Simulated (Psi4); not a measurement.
# SiH3Cl (SMILES [SiH3]Cl) at DSD-PBEP86/aug-cc-pVDZ (density fitting for correlation)

Aim: the vertical singlet–triplet gap of SiH3Cl at DSD-PBEP86/aug-cc-pVDZ (density fitting for correlation), from 2 runs. 

Program for the calculation: Psi4 1.11.

### Step 1. The molecule

SiH3Cl has 5 atoms, charge 0, and is taken as a singlet. SMILES: `[SiH3]Cl`. The coordinates come from a PBE0-D4/def2-TZVP relaxation.

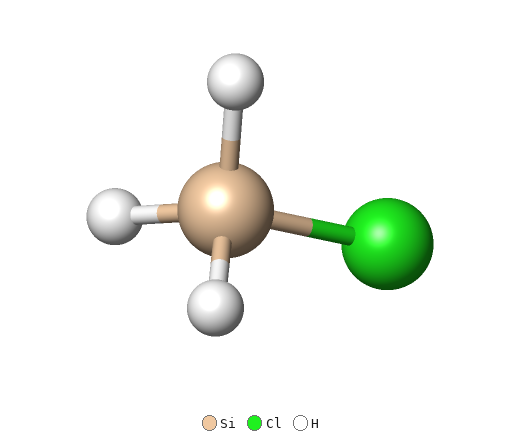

The structure, seen from a chosen angle (silicon light orange, chlorine green, hydrogen white).

### Step 2. The energy at DSD-PBEP86/aug-cc-pVDZ (density fitting for correlation)

calc.in

```
memory 1.6 GB

molecule m {
  0 1
  Si    -0.112000     0.018600    -0.030900
  Cl     1.838300    -0.513500     0.329900
  H     -0.950900    -0.488300     1.079100
  H     -0.534700    -0.585700    -1.314900
  H     -0.190800     1.495400    -0.104700
  units angstrom
  symmetry c1
}

set basis aug-cc-pVDZ
set puream true
set e_convergence 1e-09
set d_convergence 1e-08
set scf_type pk
set dft_radial_points 99
set dft_spherical_points 590
set num_frozen_docc 10

energy("dsd-pbep86")
```

Launch:

```console
$ psi4 -i calc.in -o calc.out -n 1
```

calc.out:

```text
[...]
  Running in c1 symmetry.
[...]
  Nuclear repulsion =   86.337218216617615
[...]
  Multiplicity = 1
[...]
  Nalpha       = 17
  Nbeta        = 17
[...]
    Number of basis functions: 81
[...]
   @RKS iter   1:  -750.74896484982150   -3.33515e-01   1.63345e-03 DIIS/ADIIS
[...]
   @RKS iter   9:  -750.76398936056535   -2.84217e-12   2.64990e-09 DIIS
[...]
    Orbital Energies [Eh]
    ---------------------
    Doubly Occupied:
       1A   -103.679183     2A    -67.904511     3A    -10.181206
       4A     -7.745747     5A     -7.741867     6A     -7.741867
       7A     -5.886617     8A     -4.078100     9A     -4.075754
      10A     -4.075754    11A     -1.014619    12A     -0.678186
      13A     -0.489149    14A     -0.485449    15A     -0.485440
      16A     -0.410004    17A     -0.409997
[...]
  @RKS Final Energy:  -750.76398936056535
   => Energetics <=
    Nuclear Repulsion Energy =             86.3372182166176145
    One-Electron Energy =               -1209.9198212258111198
    Two-Electron Energy =                 387.0814103364361358
    DFT Exchange-Correlation Energy =     -14.2627966878079224
    Empirical Dispersion Energy =           0.0000000000000000
    VV10 Nonlocal Energy =                  0.0000000000000000
    Total Energy =                       -750.7639893605652333
[...]
 Multipole Moments:
 ------------------------------------------------------------------------------------
     Multipole            Electronic (a.u.)      Nuclear  (a.u.)        Total (a.u.)
 ------------------------------------------------------------------------------------
 L = 1.  Multiply by 2.5417464519 to convert [e a0] to [Debye]
 Dipole X            :          4.4239489           -4.9863142           -0.5623653
 Dipole Y            :         -1.2068514            1.3603234            0.1534720
 Dipole Z            :          0.8181887           -0.9222995           -0.1041108
 Magnitude           :                                                    0.5921549
[...]
```

Run time: 19 s. Hardware: 1 thread of Intel Xeon Platinum 8259CL at 2.50GHz (Skylake/Cascade Lake), shared host; peak memory 1 GiB.

### Step 3. The triplet at the same level

input.inp

```
memory 1600 mb

molecule geom {
  0 3
  Si    -0.112000     0.018600    -0.030900
  Cl     1.838300    -0.513500     0.329900
  H     -0.950900    -0.488300     1.079100
  H     -0.534700    -0.585700    -1.314900
  H     -0.190800     1.495400    -0.104700
  symmetry c1
}

set {
  reference uks
  puream true
  e_convergence 1e-09
  d_convergence 1e-08
  scf_type pk
  dft_radial_points 99
  dft_spherical_points 590
  num_frozen_docc 10
  maxiter 100
}

e_tot = energy('dsd-pbep86/aug-cc-pVDZ')
print_variables()
```

Launch:

```console
$ psi4 -n 1 input.inp input.out
```

input.out:

```text
[...]
  Running in c1 symmetry.
[...]
  Nuclear repulsion =   86.337218216617615
[...]
  Multiplicity = 3
[...]
  Nalpha       = 18
  Nbeta        = 16
[...]
    Number of basis functions: 81
[...]
   @UKS iter   1:  -750.46009113235368   -4.46412e-02   1.89914e-03 ADIIS/DIIS
[...]
   @UKS iter  44:  -750.49086998539872   -5.57066e-12   6.75787e-09 DIIS
[...]
   @S^2 Observed:                2.011033798E+00
[...]
    Orbital Energies [Eh]
    ---------------------
    Alpha Occupied:
       1A   -103.816466     2A    -67.877144     3A    -10.318329
       4A     -7.895134     5A     -7.877045     6A     -7.872501
       7A     -5.866680     8A     -4.060777     9A     -4.054461
      10A     -4.053570    11A     -1.158266    12A     -0.717764
      13A     -0.611530    14A     -0.570231    15A     -0.555996
      16A     -0.468141    17A     -0.444149    18A     -0.128379
    Alpha Virtual:
      19A      0.017142    20A      0.037871    21A      0.040088
      22A      0.055721    23A      0.067193    24A      0.069939
      25A      0.075156    26A      0.099867    27A      0.105967
[...]
  @UKS Final Energy:  -750.49086998539872
   => Energetics <=
    Nuclear Repulsion Energy =             86.3372182166176145
    One-Electron Energy =               -1207.9310007351027707
    Two-Electron Energy =                 385.3356685485191520
    DFT Exchange-Correlation Energy =     -14.2327560154327255
    Empirical Dispersion Energy =           0.0000000000000000
    VV10 Nonlocal Energy =                  0.0000000000000000
    Total Energy =                       -750.4908699853987173
[...]
 Multipole Moments:
 ------------------------------------------------------------------------------------
     Multipole            Electronic (a.u.)      Nuclear  (a.u.)        Total (a.u.)
 ------------------------------------------------------------------------------------
 L = 1.  Multiply by 2.5417464519 to convert [e a0] to [Debye]
 Dipole X            :          5.7832438           -4.9863142            0.7969297
 Dipole Y            :         -1.6130399            1.3603234           -0.2527165
 Dipole Z            :          1.1304110           -0.9222995            0.2081115
 Magnitude           :                                                    0.8615526
[...]
```

It took 59 s on 1 thread of Intel Xeon Platinum 8259CL at 2.50GHz (Skylake/Cascade Lake), shared host; peak memory 1 GiB.

### Step 4. What came out

Level: DSD-PBEP86/aug-cc-pVDZ (density fitting for correlation), 10 core orbitals frozen.

| quantity | value |
| --- | --- |
| singlet: total energy | -750.90183 Eh |
| singlet: HOMO energy (SCF part's orbitals) | -11.16 eV |
| singlet: LUMO energy (SCF part's orbitals) | 0.68 eV |
| singlet: HOMO–LUMO gap (SCF part's orbitals) | 11.84 eV |
| triplet: total energy | -750.62927 Eh |
| triplet: HOMO energy (SCF part's orbitals) (highest over α and β) | -3.49 eV |
| triplet: ⟨S²⟩ | 2.011 |
| vertical energy of the triplet above the singlet | 7.417 eV |

What this shows: At this shape the triplet lies 7.42 eV (716 kJ/mol) above the singlet.
